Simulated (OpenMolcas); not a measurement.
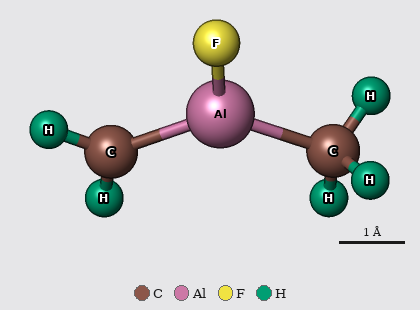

*The input geometry (ball-and-stick view, seen at a tilt). Sticks mark near contacts.*

Bond lengths as drawn: Al–C 1.92 to 1.94 Å, Al–F 1.66 Å and C–H 1.09 Å.

**Energy and gradient calculation of C₂H₅AlF (part 1 of 2)**

- system: C₂H₅AlF, multiplicity 2, SMILES [CH2][Al]([CH3])[F]
- method: CASSCF/ANO-RCC-VDZ, DKH2 (OpenMolcas 26.06)

The geometry comes from this level: PBE0-D4/def2-TZVP.

Log
```
--- Start Module: gateway ---

                                              &GATEWAY

                       available to each process: 1.9 GB of memory, 1 thread

++    Symmetry information:
      ---------------------

                    Character Table for C1

                             E
                    a        1  x, y, xy, Rz, z, xz, Ry, yz, Rx, I
--

++    Basis set information:
      ----------------------

      Basis set label: C.ANO-RCC...3S2P.

      Electronic valence basis set:
      ------------------
      Associated Effective Charge   6.000000 au
      Associated Actual Charge      6.000000 au
      Nuclear Model: Point charge

      Shell  nPrim  nBasis  Cartesian Spherical Contaminant
         s      14       3        X
         p       9       2        X

      Basis set label: AL.ANO-RCC...4S3P.

      Electronic valence basis set:
      ------------------
      Associated Effective Charge  13.000000 au
      Associated Actual Charge     13.000000 au
      Nuclear Model: Point charge

      Shell  nPrim  nBasis  Cartesian Spherical Contaminant
         s      17       4        X
         p      12       3        X

      Basis set label: F.ANO-RCC...3S2P.

      Electronic valence basis set:
      ------------------
      Associated Effective Charge   9.000000 au
      Associated Actual Charge      9.000000 au
      Nuclear Model: Point charge

      Shell  nPrim  nBasis  Cartesian Spherical Contaminant
         s      14       3        X
         p       9       2        X

      Basis set label: H.ANO-RCC...2S.

      Electronic valence basis set:
      ------------------
      Associated Effective Charge   1.000000 au
      Associated Actual Charge      1.000000 au
      Nuclear Model: Point charge

      Shell  nPrim  nBasis  Cartesian Spherical Contaminant
         s       8       2        X
--

++    Molecular structure info:
      -------------------------

                    ************************************************
                    **** Cartesian Coordinates / bohr, angstrom ****
                    ************************************************

     Center  Label                x              y              z                     x              y              z
        1      C1              -1.297108       2.999940      -1.549575             -0.686400       1.587500      -0.820000
        2      C3               1.147253      -1.894072       1.945095              0.607100      -1.002300       1.029300
        3      AL2             -0.213161      -0.432180      -1.127222             -0.112800      -0.228700      -0.596500
        4      F4              -0.478479      -2.285435      -3.637156             -0.253200      -1.209400      -1.924700
        5      H5              -2.053754       3.759043      -3.304753             -1.086800       1.989200      -1.748800
        6      H6              -1.226432       4.415912      -0.058582             -0.649000       2.336800      -0.031000
        7      H7              -0.017574      -3.476718       2.590059             -0.009300      -1.839800       1.370600
        8      H8               3.044727      -2.652042       1.625353              1.611200      -1.403400       0.860100
        9      H9               1.262148      -0.522131       3.484088              0.667900      -0.276300       1.843700

                    ***************************************
                    *    InterNuclear Distances / bohr    *
                    ***************************************

               1 C1            2 C3            3 AL2           4 F4            5 H5            6 H6
    1 C1       0.000000
    2 C3       6.491455        0.000000
    3 AL2      3.623917        3.664285        0.000000
    4 F4       5.741370        5.827323        3.131248        0.000000
    5 H5       2.056550        8.352549        5.069101        6.255214        0.000000
    6 H6       2.057434        7.033136        5.066824        7.633720        3.413732        0.000000
    7 H7       7.792360        2.068228        4.808912        6.356869        9.552543        8.412505
    8 H8       7.802346        2.068129        4.808148        6.343609        9.560464        8.428191
    9 H9       6.655265        2.064927        4.842397        7.539969        8.684010        6.567177

               7 H7            8 H8            9 H9
    7 H7       0.000000
    8 H8       3.314881        0.000000
    9 H9       3.341641        3.342005        0.000000

                    *******************************************
                    *    InterNuclear Distances / angstrom    *
                    *******************************************

               1 C1            2 C3            3 AL2           4 F4            5 H5            6 H6
    1 C1       0.000000
    2 C3       3.435130        0.000000
    3 AL2      1.917694        1.939056        0.000000
    4 F4       3.038202        3.083687        1.656985        0.000000
    5 H5       1.088280        4.419978        2.682453        3.310117        0.000000
    6 H6       1.088747        3.721775        2.681248        4.039591        1.806469        0.000000
    7 H7       4.123540        1.094459        2.544767        3.363910        5.054988        4.451706
    8 H8       4.128824        1.094407        2.544362        3.356894        5.059180        4.460007
    9 H9       3.521814        1.092712        2.562486        3.989980        4.595380        3.475200

               7 H7            8 H8            9 H9
    7 H7       0.000000
    8 H8       1.754159        0.000000
    9 H9       1.768320        1.768513        0.000000

                    **************************************
                    *    Valence Bond Angles / degree    *
                    **************************************
                          Atom centers                 Phi
                      5 H5       1 C1       6 H6       112.15
                      7 H7       2 C3       8 H8       106.53
                      7 H7       2 C3       9 H9       107.90
                      8 H8       2 C3       9 H9       107.92
--

            Nuclear Potential Energy            144.72220729 au

--- Stop Module: gateway /rc=_RC_ALL_IS_WELL_ ---

--- Start Module: seward ---

                                              &SEWARD

                       available to each process: 1.9 GB of memory, 1 thread

               SEWARD will generate:
                  Multipole Moment integrals up to order  2
                  Kinetic Energy integrals
                  Nuclear Attraction integrals (point charge)
                  One-Electron Hamiltonian integrals
                  Velocity integrals
                  Relativistic Douglas-Kroll-Hess integrals:
                    - Parametrization         : EXP
                    - DKH order of Hamiltonian: 2
                    - DKH order of Properties : 0
                         - multipole moment operators
                         - electric potential operators
                         - contact operators
                  Orbital angular momentum around ( -0.2083  -0.5369  -1.2050 )
                  Velocity quadrupole around ( -0.2083  -0.5369  -1.2050 )
                  Atomic mean-field integrals
                  Two-Electron Repulsion integrals

                   Integrals are discarded if absolute value <: 1.00E-14
                   Integral cutoff threshold is set to       <: 1.00E-16

            Nuclear Potential Energy            144.72220729 au

      Basis set specifications :
      Symmetry species         a
      Basis functions           50

--- Stop Module: seward /rc=_RC_ALL_IS_WELL_ ---
--- Module seward spent 2 seconds ---

--- Start Module: rasscf ---

                                              &RASSCF

                       available to each process: 1.9 GB of memory, 1 thread

      Header of the ONEINT file:
      --------------------------

      OrdInt status: non-squared

      Cartesian coordinates in angstrom:
      -----------------------------------------------------
      No.  Label        X            Y            Z
      -----------------------------------------------------
       1   C1        -0.68640000   1.58750000  -0.82000000
       2   C3         0.60710000  -1.00230000   1.02930000
       3   AL2       -0.11280000  -0.22870000  -0.59650000
       4   F4        -0.25320000  -1.20940000  -1.92470000
       5   H5        -1.08680000   1.98920000  -1.74880000
       6   H6        -0.64900000   2.33680000  -0.03100000
       7   H7        -0.00930000  -1.83980000   1.37060000
       8   H8         1.61120000  -1.40340000   0.86010000
       9   H9         0.66790000  -0.27630000   1.84370000
      -----------------------------------------------------
      Nuclear repulsion energy =  144.72220729

++    Wave function specifications:
      -----------------------------

      Number of closed shell electrons          34
      Number of electrons in active shells       5
      Max number of holes in RAS1 space          0
      Max nr of electrons in RAS3 space          0
      Number of inactive orbitals               17
      Number of active orbitals                  5
      Number of secondary orbitals              28
      Spin quantum number                      0.5
      State symmetry                             1
--

++    Orbital specifications:
      -----------------------

      Symmetry species                           1
                                                 a
      Frozen orbitals                            0
      Inactive orbitals                         17
      Active orbitals                            5
      RAS1 orbitals                              0
      RAS2 orbitals                              5
      RAS3 orbitals                              0
      Secondary orbitals                        28
      Deleted orbitals                           0
      Number of basis functions                 50
--

++    CI expansion specifications:
      ----------------------------

      Number of CSFs                            75
      Number of determinants                   100
      Number of root(s) required                 1
      Root chosen for geometry opt.              1
      CI root used                               1

      highest root included in the CI            1
      max. size of the explicit Hamiltonian     75
--

++    Optimization specifications:
      ----------------------------

      RASSCF algorithm: Conventional
      Maximum number of macro iterations       200
      Maximum number of SX iterations          100
      Threshold for RASSCF energy            1.000E-08
      Threshold for max MO rotation          1.000E-01
      Threshold for max BLB element          1.000E-04
      Level shift parameter                  5.000E-01
      Make Quasi-Newton update
--

      The MO-coefficients are taken from the file:
      step2.RasOrb
      Title: RASSCF average (pseudo-natural) orbitals

      Total molecular charge    0.00

      ************************************************************************************************************************
      *                                            Wave function control section                                             *
      ************************************************************************************************************************
```

The OpenMolcas run behind this (9 atoms in its input) took 12 s on one thread of Intel Xeon Platinum 8375C (Ice Lake). The command was `pymolcas step19.inp > step19.log`. The host was shared with other jobs.
